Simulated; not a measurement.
Geometry relaxation of Sr$_{8}$Zr$_{8}$O$_{24}$F (charge −1) (part 1 of 2)

- system: Sr$_{8}$Zr$_{8}$O$_{24}$F (defect cell, 41 atoms in the cell, total charge −1)
- method: DFT, PBEsol, PAW, plane waves

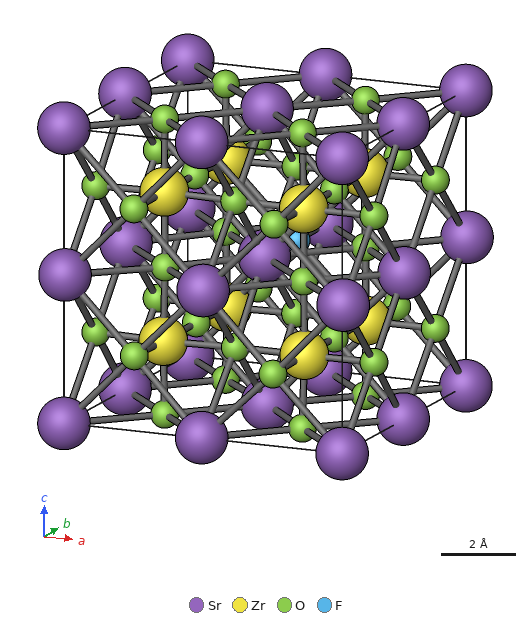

The starting structure (ball-and-stick view of the cell of the calculation, seen slightly off an axis).

Summary:

```json
{"quantity": "outcome", "value": "converged"}
{"quantity": "electrons treated", "value": "328"}
{"quantity": "free energy", "value": "−75289.6615 eV"}
{"quantity": "Fermi energy", "value": "11.050 eV"}
{"quantity": "largest force (length of the vector) at the end", "value": "0.017 eV/Å"}
{"quantity": "hardware", "value": "8 threads of Intel Xeon @ 2.50GHz, 18 GiB of memory available, shared host"}
{"quantity": "wall time", "value": "63 s (CPU time 6.5 min)"}
{"quantity": "peak memory", "value": "1.1 GiB"}
```

Notes:

The k-point mesh is coarse for a cell of this size, so the results may not be converged.

Input file:
```yaml
crystal:
  lattice:
    - [8.260000, 0.000000, 0.000000]
    - [0.000000, 8.260000, 0.000000]
    - [0.000000, 0.000000, 8.260000]
  atoms:
    - { symbol: Sr, position: [0.000071, 0.999613, 0.999526] }
    - { symbol: Sr, position: [0.002801, 0.002426, 0.502018] }
    - { symbol: Sr, position: [0.997009, 0.499737, 0.001173] }
    - { symbol: Sr, position: [0.000045, 0.500690, 0.496405] }
    - { symbol: Sr, position: [0.496335, 0.997083, 0.002536] }
    - { symbol: Sr, position: [0.501599, 0.996555, 0.501514] }
    - { symbol: Sr, position: [0.507517, 0.500046, 0.001961] }
    - { symbol: Sr, position: [0.495890, 0.503352, 0.501515] }
    - { symbol: Zr, position: [0.246260, 0.248469, 0.246476] }
    - { symbol: Zr, position: [0.248946, 0.250824, 0.751723] }
    - { symbol: Zr, position: [0.252048, 0.752400, 0.245904] }
    - { symbol: Zr, position: [0.249481, 0.752320, 0.744749] }
    - { symbol: Zr, position: [0.752660, 0.250528, 0.250337] }
    - { symbol: Zr, position: [0.749380, 0.253159, 0.745328] }
    - { symbol: Zr, position: [0.751307, 0.753127, 0.251245] }
    - { symbol: Zr, position: [0.748414, 0.745273, 0.752841] }
    - { symbol: O, position: [0.248146, 0.255773, 0.997093] }
    - { symbol: O, position: [0.253310, 0.247953, 0.497973] }
    - { symbol: O, position: [0.245832, 0.752203, 0.000954] }
    - { symbol: O, position: [0.248863, 0.748562, 0.503001] }
    - { symbol: O, position: [0.745865, 0.249833, 0.001970] }
    - { symbol: O, position: [0.750705, 0.249876, 0.500341] }
    - { symbol: O, position: [0.747997, 0.754606, 0.997085] }
    - { symbol: O, position: [0.748112, 0.753919, 0.499770] }
    - { symbol: O, position: [0.002876, 0.250630, 0.251476] }
    - { symbol: O, position: [0.002591, 0.250901, 0.747246] }
    - { symbol: O, position: [0.999767, 0.752421, 0.250655] }
    - { symbol: O, position: [0.001835, 0.749123, 0.754033] }
    - { symbol: O, position: [0.504716, 0.250135, 0.251280] }
    - { symbol: O, position: [0.502959, 0.248502, 0.747562] }
    - { symbol: O, position: [0.501313, 0.744399, 0.252361] }
    - { symbol: O, position: [0.499558, 0.751763, 0.748546] }
    - { symbol: O, position: [0.252469, 0.000760, 0.253777] }
    - { symbol: O, position: [0.251363, 0.000183, 0.751473] }
    - { symbol: O, position: [0.252492, 0.500627, 0.250544] }
    - { symbol: O, position: [0.247897, 0.499701, 0.751378] }
    - { symbol: O, position: [0.751517, 0.999718, 0.243323] }
    - { symbol: O, position: [0.755079, 0.000154, 0.751191] }
    - { symbol: O, position: [0.748766, 0.501263, 0.250183] }
    - { symbol: O, position: [0.749387, 0.500065, 0.751892] }
    - { symbol: F, position: [0.503375, 0.750630, 0.499057] }
  symmetry: { detect: false }
kpoints:
  mp_grid: { grid: [1, 1, 1], shift: [0.25, 0.25, 0.25] }
hamiltonian:
  xc: pbesol
total_charge: -1
scf:
  occupations: { method: fermi_dirac, width: 0.01 }
relax:
  f_tol: 0.03
  max_steps: 80
  escape_saddle: false
  adjacent_minimum: "off"
output:
  forces: true
  eigenvalues: true
  populations: true
  charged_corrections: { epsilon: 30 }
```

Command:
```bash
dft run in.yaml --threads 8 --pin off --max-ram 17100MiB --runs-dir r --events-out ev --progress --plain
```

The program's output:
```
Pseudopotentials: kind: paw
Functional definition: PBEsol
  exchange = pbesol_x
  correlation = pbesol_c
Crystal: 41 atoms, lattice volume = 563.560 Å³
Basis set: ecut = 420 eV, 11067 PW (Γ), exchange–correlation on 120×120×120 points (8 copies of the dense FFT grid, shifted against one another)
Bands: 205, of which v1, the nominal top of the filled ones, is band 164 counted from 1 (163 counted from 0)
Symmetry: 1 space group operations
k-points: 1
Non-local potential: Sr, projectors of the file, l = 0: 3, l = 1: 2, l = 2: 2
Non-local potential: Zr, projectors of the file, l = 0: 3, l = 1: 2, l = 2: 2, l = 3: 2
Non-local potential: O, projectors of the file, l = 0: 2, l = 1: 2, l = 2: 1
Non-local potential: F, projectors of the file, l = 0: 2, l = 1: 2, l = 2: 1
PAW form: soft (Blöchl's): semilocal exchange-correlation on the pseudo side does not see the compensation charge
PAW frozen core: Sr, regenerated for the run's functional, and the local potential with it (the file was generated under x = pbe(κ = 0.804, μ = 0.2195149727645171), c = pbe(β = 0.06672455060314922))
PAW frozen core: Zr, regenerated for the run's functional, and the local potential with it (the file was generated under x = pbe(κ = 0.804, μ = 0.2195149727645171), c = pbe(β = 0.06672455060314922))
PAW frozen core: O, regenerated for the run's functional, and the local potential with it (the file was generated under x = pbe(κ = 0.804, μ = 0.2195149727645171), c = pbe(β = 0.06672455060314922))
PAW frozen core: F, regenerated for the run's functional, and the local potential with it (the file was generated under x = pbe(κ = 0.804, μ = 0.2195149727645171), c = pbe(β = 0.06672455060314922))
PAW one-centre angular grid: Sr, 110 points (default); XC on 64 Gauss nodes
PAW one-centre angular grid: Zr, 590 points (default); XC on 64 Gauss nodes
PAW one-centre angular grid: O, 110 points (default); XC on 64 Gauss nodes
PAW one-centre angular grid: F, 110 points (default); XC on 64 Gauss nodes
Initial density: superposition of atomic densities (neutral atoms scaled as one to the charged cell's electrons: chi_scale 0, normalization atom), corrected by the library's trained network
Initial wavefunctions: pseudopotential atomic-orbital guess
Functional: x = pbesol(κ = 0.804, μ = 0.12345679012345678), c = pbesol(β = 0.046)
SCF iter   1: F=—  HF=-75283.720491 eV  |F-HF|=—  |Δ(HF+E_count)|=         —  Δρ=2.14e-2  dr2=2.16e0  ethr=1.77e-3  ⟨swp⟩=9.0  Hψ=1070  notcnv=0  defer=14
preconditioner: auto → Resta (q_TF=auto, 2.493 Å⁻¹)  ε∞=3.8  [insulator: Δε(μ)=2.590 eV  Ē_g=16.011 eV  σ=0.010 eV  W_gap=1.00  n_scr=146 (ndim 8)  ℏωp=26.9 eV  f_vac=0.003  D(μ)=0.00/eV (n_scr^D=0)  ε∞_Penn≈3.8]
SCF iter   2: F=—  HF=-75283.215844 eV  |F-HF|=—  |Δ(HF+E_count)|=   5.05e-1  Δρ=6.30e-3  dr2=1.76e-1  ethr=6.58e-4  ⟨swp⟩=2.0  Hψ=358  notcnv=0  defer=35
SCF iter   3: F=—  HF=-75283.177080 eV  |F-HF|=—  |Δ(HF+E_count)|=   3.88e-2  Δρ=2.12e-3  dr2=2.73e-2  ethr=5.38e-5  ⟨swp⟩=2.0  Hψ=298  notcnv=0  defer=35
SCF iter   4: F=—  HF=-75283.170876 eV  |F-HF|=—  |Δ(HF+E_count)|=   6.20e-3  Δρ=7.81e-4  dr2=3.45e-3  ethr=8.34e-6  ⟨swp⟩=3.0  Hψ=330  notcnv=0  defer=35
SCF iter   5: F=—  HF=-75283.169742 eV  |F-HF|=—  |Δ(HF+E_count)|=   1.13e-3  Δρ=3.27e-4  dr2=5.24e-4  ethr=1.05e-6  ⟨swp⟩=2.0  Hψ=312  notcnv=0  defer=35
SCF iter   6: F=—  HF=-75283.169723 eV  |F-HF|=—  |Δ(HF+E_count)|=   1.89e-5  Δρ=7.39e-5  dr2=3.15e-5  ethr=1.60e-7  ⟨swp⟩=2.0  Hψ=252  notcnv=0  defer=35
SCF iter   7: F=-75283.169722 eV  HF=-75283.169729 eV  |F-HF|=6.88e-6  |Δ(HF+E_count)|=   6.11e-6  Δρ=4.41e-5  dr2=9.50e-6  ethr=6.86e-9  ⟨swp⟩=18.0  Hψ=1353  notcnv=0
SCF 1 converged in 7 iterations: F = -75283.169722 eV  dr2 = 9.50e-6
  greatest PAW one-centre occupation: 0.996 electrons in one spin orbital (limit 2), on the Zr atom at site 11 (counted from 0), in its partial waves of l = 0
relax step   1: F+E_penalty+E_count = -75283.16972237 eV  Δ(F+E_penalty+E_count) = +0.000e0 eV  max|allowed force component| = 4.181e0 eV/Å  Δτ_max = 0.0000 Å  (7 SCF iters, dr2 threshold 2.25e-5 eV, accepted)
Initial density: handed on by an earlier stage of this run
Initial wavefunctions: those handed on with the density
iter 1 solved again at ethr=1.17e-4 eV; its pass at ethr=3.10e-3 eV (dr2=3.84e-1 eV) is discarded
SCF iter   1: F=—  HF=-75286.054870 eV  |F-HF|=—  |Δ(HF+E_count)|=         —  Δρ=1.04e-2  dr2=3.85e-1  ethr=1.17e-4  ⟨swp⟩=2.0  Hψ=823  notcnv=0  defer=35
preconditioner: auto → Resta (q_TF=auto, 2.493 Å⁻¹)  ε∞=3.8  [insulator: Δε(μ)=3.237 eV  Ē_g=16.143 eV  σ=0.010 eV  W_gap=1.00  n_scr=146 (ndim 8)  ℏωp=26.9 eV  f_vac=0.001  D(μ)=0.00/eV (n_scr^D=0)  ε∞_Penn≈3.8]
SCF iter   2: F=—  HF=-75285.981367 eV  |F-HF|=—  |Δ(HF+E_count)|=   7.35e-2  Δρ=4.65e-3  dr2=6.94e-2  ethr=1.17e-4  ⟨swp⟩=2.0  Hψ=300  notcnv=0  defer=35
SCF iter   3: F=—  HF=-75285.970333 eV  |F-HF|=—  |Δ(HF+E_count)|=   1.10e-2  Δρ=2.17e-3  dr2=1.88e-2  ethr=2.12e-5  ⟨swp⟩=2.0  Hψ=300  notcnv=0  defer=35
SCF iter   4: F=—  HF=-75285.968012 eV  |F-HF|=—  |Δ(HF+E_count)|=   2.32e-3  Δρ=5.76e-4  dr2=1.55e-3  ethr=5.72e-6  ⟨swp⟩=2.0  Hψ=288  notcnv=0  defer=35
SCF iter   5: F=—  HF=-75285.967860 eV  |F-HF|=—  |Δ(HF+E_count)|=   1.52e-4  Δρ=2.41e-4  dr2=2.59e-4  ethr=4.73e-7  ⟨swp⟩=2.0  Hψ=329  notcnv=0  defer=35
SCF iter   6: F=-75285.967836 eV  HF=-75285.967837 eV  |F-HF|=5.75e-7  |Δ(HF+E_count)|=   2.28e-5  Δρ=6.32e-5  dr2=1.88e-5  ethr=3.05e-8  ⟨swp⟩=14.0  Hψ=1332  notcnv=0
SCF 2 converged in 6 iterations: F = -75285.967836 eV  dr2 = 1.88e-5
  greatest PAW one-centre occupation: 0.996 electrons in one spin orbital (limit 2), on the Zr atom at site 13 (counted from 0), in its partial waves of l = 0
relax step   2: F+E_penalty+E_count = -75285.96783635 eV  Δ(F+E_penalty+E_count) = -2.798e0 eV  max|allowed force component| = 2.099e0 eV/Å  Δτ_max = 0.1987 Å  (6 SCF iters, dr2 threshold 1.00e-4 eV, accepted)
SCF iter   1: F=—  HF=-75287.698189 eV  |F-HF|=—  |Δ(HF+E_count)|=         —  Δρ=1.06e-2  dr2=5.96e-1  ethr=1.39e-3  ⟨swp⟩=7.0  Hψ=566  notcnv=0  defer=26
preconditioner: auto → Resta (q_TF=auto, 2.493 Å⁻¹)  ε∞=3.8  [insulator: Δε(μ)=3.598 eV  Ē_g=16.148 eV  σ=0.010 eV  W_gap=1.00  n_scr=146 (ndim 8)  ℏωp=26.9 eV  f_vac=0.002  D(μ)=0.00/eV (n_scr^D=0)  ε∞_Penn≈3.8]
SCF iter   2: F=—  HF=-75287.556528 eV  |F-HF|=—  |Δ(HF+E_count)|=   1.42e-1  Δρ=4.97e-3  dr2=1.22e-1  ethr=1.82e-4  ⟨swp⟩=2.0  Hψ=366  notcnv=0  defer=35
relax step   3: F+E_penalty+E_count = -75287.52189107 eV  Δ(F+E_penalty+E_count) = -1.554e0 eV  max|allowed force component| = 9.086e-1 eV/Å  Δτ_max = 0.1949 Å  (6 SCF iters, dr2 threshold 1.00e-4 eV, accepted)
preconditioner: auto → Resta (q_TF=auto, 2.493 Å⁻¹)  ε∞=3.8  [insulator: Δε(μ)=3.753 eV  Ē_g=16.172 eV  σ=0.010 eV  W_gap=1.00  n_scr=146 (ndim 8)  ℏωp=26.9 eV  f_vac=0.003  D(μ)=0.00/eV (n_scr^D=0)  ε∞_Penn≈3.8]
relax step   4: F+E_penalty+E_count = -75288.23421647 eV  Δ(F+E_penalty+E_count) = -7.123e-1 eV  max|allowed force component| = 5.542e-1 eV/Å  Δτ_max = 0.2000 Å  (7 SCF iters, dr2 threshold 1.00e-4 eV, accepted)
preconditioner: auto → Resta (q_TF=auto, 2.493 Å⁻¹)  ε∞=3.8  [insulator: Δε(μ)=3.720 eV  Ē_g=16.128 eV  σ=0.010 eV  W_gap=1.00  n_scr=146 (ndim 8)  ℏωp=26.9 eV  f_vac=0.003  D(μ)=0.00/eV (n_scr^D=0)  ε∞_Penn≈3.8]
relax step   5: F+E_penalty+E_count = -75288.55777277 eV  Δ(F+E_penalty+E_count) = -3.236e-1 eV  max|allowed force component| = 1.923e-1 eV/Å  Δτ_max = 0.2000 Å  (6 SCF iters, dr2 threshold 5.75e-5 eV, accepted)
preconditioner: auto → Resta (q_TF=auto, 2.493 Å⁻¹)  ε∞=3.8  [insulator: Δε(μ)=3.749 eV  Ē_g=16.082 eV  σ=0.010 eV  W_gap=1.00  n_scr=146 (ndim 8)  ℏωp=26.9 eV  f_vac=0.004  D(μ)=0.00/eV (n_scr^D=0)  ε∞_Penn≈3.8]
relax step   6: F+E_penalty+E_count = -75288.85925916 eV  Δ(F+E_penalty+E_count) = -3.015e-1 eV  max|allowed force component| = 4.512e-1 eV/Å  Δτ_max = 0.2000 Å  (7 SCF iters, dr2 threshold 4.45e-6 eV, accepted)
preconditioner: auto → Resta (q_TF=auto, 2.493 Å⁻¹)  ε∞=3.8  [insulator: Δε(μ)=3.528 eV  Ē_g=16.041 eV  σ=0.010 eV  W_gap=1.00  n_scr=146 (ndim 8)  ℏωp=26.9 eV  f_vac=0.002  D(μ)=0.00/eV (n_scr^D=0)  ε∞_Penn≈3.8]
relax step   7: F+E_penalty+E_count = -75289.26401730 eV  Δ(F+E_penalty+E_count) = -4.048e-1 eV  max|allowed force component| = 2.542e-1 eV/Å  Δτ_max = 0.2000 Å  (7 SCF iters, dr2 threshold 2.45e-5 eV, accepted)
preconditioner: auto → Resta (q_TF=auto, 2.493 Å⁻¹)  ε∞=3.8  [insulator: Δε(μ)=3.528 eV  Ē_g=16.044 eV  σ=0.010 eV  W_gap=1.00  n_scr=146 (ndim 8)  ℏωp=26.9 eV  f_vac=0.002  D(μ)=0.00/eV (n_scr^D=0)  ε∞_Penn≈3.8]
relax step   8: F+E_penalty+E_count = -75289.41209682 eV  Δ(F+E_penalty+E_count) = -1.481e-1 eV  max|allowed force component| = 2.819e-1 eV/Å  Δτ_max = 0.1657 Å  (6 SCF iters, dr2 threshold 2.05e-5 eV, accepted)
preconditioner: auto → Resta (q_TF=auto, 2.493 Å⁻¹)  ε∞=3.8  [insulator: Δε(μ)=3.464 eV  Ē_g=16.053 eV  σ=0.010 eV  W_gap=1.00  n_scr=146 (ndim 8)  ℏωp=26.9 eV  f_vac=0.002  D(μ)=0.00/eV (n_scr^D=0)  ε∞_Penn≈3.8]
relax step   9: F+E_penalty+E_count = -75289.52167179 eV  Δ(F+E_penalty+E_count) = -1.096e-1 eV  max|allowed force component| = 1.951e-1 eV/Å  Δτ_max = 0.1949 Å  (7 SCF iters, dr2 threshold 2.52e-5 eV, accepted)
preconditioner: auto → Resta (q_TF=auto, 2.493 Å⁻¹)  ε∞=3.8  [insulator: Δε(μ)=3.382 eV  Ē_g=16.052 eV  σ=0.010 eV  W_gap=1.00  n_scr=146 (ndim 8)  ℏωp=26.9 eV  f_vac=0.001  D(μ)=0.00/eV (n_scr^D=0)  ε∞_Penn≈3.8]
relax step  10: F+E_penalty+E_count = -75289.50480784 eV  Δ(F+E_penalty+E_count) = +1.686e-2 eV  max|allowed force component| = 5.552e-1 eV/Å  Δτ_max = 0.1968 Å  (7 SCF iters, dr2 threshold 1.82e-5 eV, rejected (line search))
preconditioner: auto → Resta (q_TF=auto, 2.493 Å⁻¹)  ε∞=3.8  [insulator: Δε(μ)=3.589 eV  Ē_g=16.073 eV  σ=0.010 eV  W_gap=1.00  n_scr=146 (ndim 8)  ℏωp=26.9 eV  f_vac=0.002  D(μ)=0.00/eV (n_scr^D=0)  ε∞_Penn≈3.8]
relax step  11: F+E_penalty+E_count = -75289.59274945 eV  Δ(F+E_penalty+E_count) = -7.108e-2 eV  max|allowed force component| = 1.196e-1 eV/Å  Δτ_max = 0.0984 Å  (9 SCF iters, accepted)
SCF iter   1: F=—  HF=-75289.695995 eV  |F-HF|=—  |Δ(HF+E_count)|=         —  Δρ=6.36e-3  dr2=1.79e-1  ethr=1.21e-3  ⟨swp⟩=4.0  Hψ=360  notcnv=0  defer=36
preconditioner: auto → Resta (q_TF=auto, 2.493 Å⁻¹)  ε∞=3.8  [insulator: Δε(μ)=3.567 eV  Ē_g=16.083 eV  σ=0.010 eV  W_gap=1.00  n_scr=146 (ndim 8)  ℏωp=26.9 eV  f_vac=0.001  D(μ)=0.00/eV (n_scr^D=0)  ε∞_Penn≈3.8]
SCF iter   2: F=—  HF=-75289.661308 eV  |F-HF|=—  |Δ(HF+E_count)|=   3.47e-2  Δρ=3.12e-3  dr2=4.74e-2  ethr=5.46e-5  ⟨swp⟩=2.0  Hψ=316  notcnv=0  defer=36
SCF iter   3: F=—  HF=-75289.652548 eV  |F-HF|=—  |Δ(HF+E_count)|=   8.76e-3  Δρ=1.74e-3  dr2=1.48e-2  ethr=1.44e-5  ⟨swp⟩=3.0  Hψ=299  notcnv=0  defer=36
SCF iter   4: F=—  HF=-75289.649675 eV  |F-HF|=—  |Δ(HF+E_count)|=   2.87e-3  Δρ=3.96e-4  dr2=6.99e-4  ethr=4.52e-6  ⟨swp⟩=2.0  Hψ=298  notcnv=0  defer=36
SCF iter   5: F=—  HF=-75289.648822 eV  |F-HF|=—  |Δ(HF+E_count)|=   8.53e-4  Δρ=1.51e-4  dr2=1.08e-4  ethr=2.13e-7  ⟨swp⟩=2.0  Hψ=325  notcnv=0  defer=36
SCF iter   6: F=—  HF=-75289.648818 eV  |F-HF|=—  |Δ(HF+E_count)|=   4.20e-6  Δρ=6.30e-5  dr2=1.69e-5  ethr=3.28e-8  ⟨swp⟩=3.0  Hψ=294  notcnv=0  defer=36
SCF iter   7: F=-75289.648820 eV  HF=-75289.648819 eV  |F-HF|=6.83e-7  |Δ(HF+E_count)|=   9.87e-7  Δρ=2.21e-5  dr2=2.13e-6  ethr=1.64e-9  ⟨swp⟩=16.0  Hψ=1046  notcnv=0
SCF 12 converged in 7 iterations: F = -75289.648820 eV  dr2 = 2.13e-6
relax step  12: F+E_penalty+E_count = -75289.64881956 eV  Δ(F+E_penalty+E_count) = -5.607e-2 eV  max|allowed force component| = 5.519e-2 eV/Å  Δτ_max = 0.1000 Å  (7 SCF iters, dr2 threshold 5.38e-6 eV, accepted)
```
